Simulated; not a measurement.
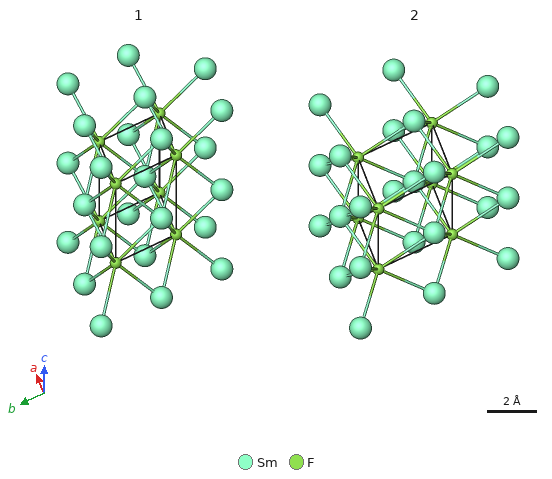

Two geometries of solid SmF (a generated structure, set up in P-6m2) (coarse preliminary run), drawn at one scale. One is the start of a relaxation, the other its converged end. The picture is a ball-and-stick view of the cell of the calculation, seen from a free direction.

Level of theory: DFT PBE, scalar-relativistic, plane waves, PAW; 4f electrons in the core of a trivalent norm-conserving potential. Set-up: plane-wave cutoff 690 eV; k-point mesh 6 × 6 × 6; occupations gaussian; smearing width 0.1 eV; no spin polarisation; cell and atoms relaxed; force threshold 0.04 eV/Å; at most 70 steps.

### Which one is relaxed?

Structure 1 is the relaxed one. The atoms keep their places relative to the cell (all moves are under 0.005 Å). The drawn cell changes as follows: a = b 4.119 → 3.372 Å (−18.1 %), c 2.967 → 3.882 Å (+30.8 %); the volume changes by −12.3 %. Near-neighbour distances that change, for instance: Sm–Sm 2.967 → 3.882 Å, Sm–Sm 4.119 → 3.372 Å, F–Sm 2.803 → 2.749 Å. Among the angles between lasting bonds that change: F–Sm–F 63.9° → 89.8°, Sm–F–Sm 63.9° → 89.8°, F–Sm–F 94.6° → 75.7°. The space group stays P-6m2 (No. 187). Over 10 accepted moves (13 points after the start) the energy falls by 337 meV per atom. All forces vanish by symmetry, so only the cell relaxes. Pressure: −4.67 GPa at the start and 0.00 GPa at the end. The line search rejected the trial step at point 8 of the run. At 2 points the geometry stayed and the basis and grid were re-selected for the new cell (energy shift of 14.4 meV per atom at most each time). The run took 54 s on 1 thread of Arm Neoverse V1 (shared host), peak memory 0.32 GiB.
